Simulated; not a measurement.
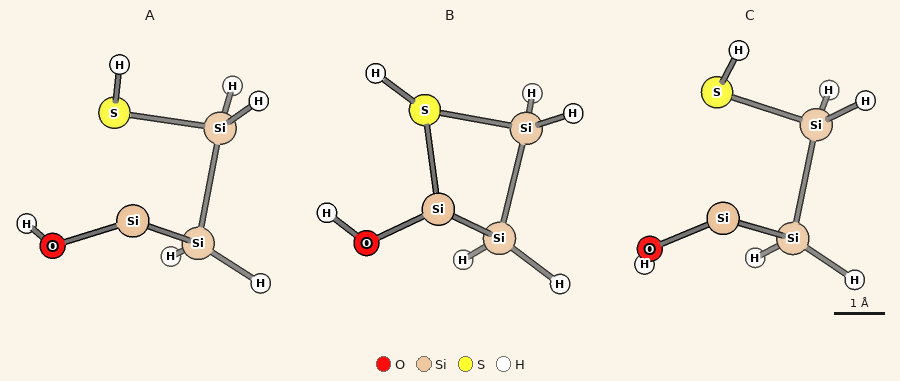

3 geometries from one relaxation of Si₃H₆SO, in shuffled order. A ball-and-stick model, seen at a tilt.

The run was meant to prepare an end point of a later path (hydrogen shift) calculation, from a guessed geometry; whether the relaxed structure still is that end point isn't judged here.

Method: RKS B3LYP-D4/def2-SVP. Settings: no spin polarisation; force threshold 0.02 eV/Å; at most 50 steps.

Order the frames from highest to lowest energy.

B, A, C. They are steps 0, 5, 21, at +65.5 kcal/mol, +6.42 kcal/mol relative to the last. After 18 accepted moves (21 points after the start) the energy has fallen by 65.5 kcal/mol. The largest force component goes from 5.1 to 0.018 eV/Å. The line search rejected the trial steps at points 8, 13, 15 of the run, counted from 0. The largest move after the best rigid fit is that of an H atom, 1.37 Å. Largest moves by element: H 1.37 Å, Si 0.64 Å, S 0.41 Å, O 0.36 Å. Among the contacts that change: S–Si 2.157 → 2.919 Å, Si–Si 2.851 → 3.459 Å, Si–Si 2.249 → 2.497 Å, H–Si 1.401 → 1.492 Å. Bonds break: S–Si (2.16 → 2.92 Å). Bond angles that change, for instance: Si–S–H 154.9° → 98.0°, O–Si–Si 113.9° → 100.0°, Si–Si–Si 77.8° → 91.2°. Among other motions, groups turn about O–Si by about 105°, S–Si by about 35°.

Cost: the B3LYP-D4/def2-SVP relaxation behind this (11 atoms in its input) took 88 s on 2 threads of Arm Neoverse V1, with a peak memory of 0.29 GiB. Command: `dft run input.yaml --threads 2 --pin off --max-ram 3072MiB --backend cpu --events-out ev --progress --plain --runs-dir out`. The host was shared, so the time is rough. The program was a development build.
